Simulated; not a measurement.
# SiPH₅O₂: single-point calculation

- system: SiPH₅O₂
- method: HF/def2-SVP, RHF

The geometry was optimised with B3LYP/def2-SVP.

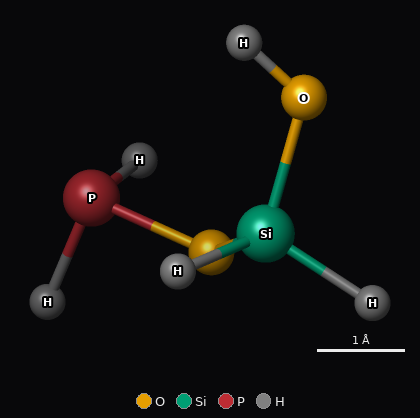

**Figure 1.** The input geometry (ball-and-stick view, seen at a tilt). Bond lengths as drawn: H–O 0.96 Å, H–P 1.43 Å, H–Si 1.48 to 1.49 Å, O–P 1.67 Å and O–Si 1.66 to 1.67 Å.

Key numbers:

```json
{"quantity": "outcome", "value": "converged"}
{"quantity": "total energy", "value": "−782.073411 hartree"}
{"quantity": "basis functions", "value": "89"}
{"quantity": "SCF solution under orbital rotations", "value": "stable"}
{"quantity": "hardware", "value": "1 thread of Arm Neoverse V1, 24 GiB of memory available, shared host"}
{"quantity": "wall time", "value": "0.76 s"}
{"quantity": "peak memory", "value": "0.13 GiB"}
```

Input file:
```yaml
basis:
  gaussian:
    orbitals: def2-SVP
crystal:
  periodic: [false, false, false]
  atoms:
    - {symbol: O, position_ang: [-0.294926, 1.186240, -1.679192]}
    - {symbol: Si, position_ang: [0.831048, 0.587520, -0.615138]}
    - {symbol: O, position_ang: [0.274515, -0.744579, 0.225078]}
    - {symbol: P, position_ang: [-0.983700, -0.874802, 1.320788]}
    - {symbol: H, position_ang: [-1.006322, 1.733418, -1.326475]}
    - {symbol: H, position_ang: [1.225083, 1.642966, 0.364111]}
    - {symbol: H, position_ang: [1.968489, 0.110477, -1.427561]}
    - {symbol: H, position_ang: [-0.311848, -1.638766, 2.332108]}
    - {symbol: H, position_ang: [-1.613838, -2.048673, 0.789182]}
hamiltonian:
  xc: hf
```

Run as:
```bash
dft run run.yaml --threads 1 --pin off --max-ram 3480MiB --events-out events.jsonl --progress --plain --runs-dir runs
```

The program's output:
```
Functional definition: HF
  name "HF"
  exchange = exact_x
  correlation = 0
839 factors; integrals over basis functions are off by at most 1.1e-3 eV
mean field evaluation 1: about -21277.8630 eV, gradient 4.1e1 eV
mean field evaluation 2: about -21277.8654 eV, gradient 4.1e1 eV
mean field evaluation 4: about -21281.2683 eV, gradient 3.0e0 eV
mean field evaluation 8: about -21281.3016 eV, gradient 2.7e-4 eV
mean field -21281.30164889 eV, -782.0734106124 hartree, gradient 1.3e-5 eV, S^2 0.000000; 0 other end points of the search recorded, 0 dependent functions left out
reference -21281.30164889 eV, -782.0734106124 hartree; 25, 25 occupied and 64, 64 virtual orbitals, 839 factors
Total energy: -21281.30164889 eV, -782.0734106124 hartree
```
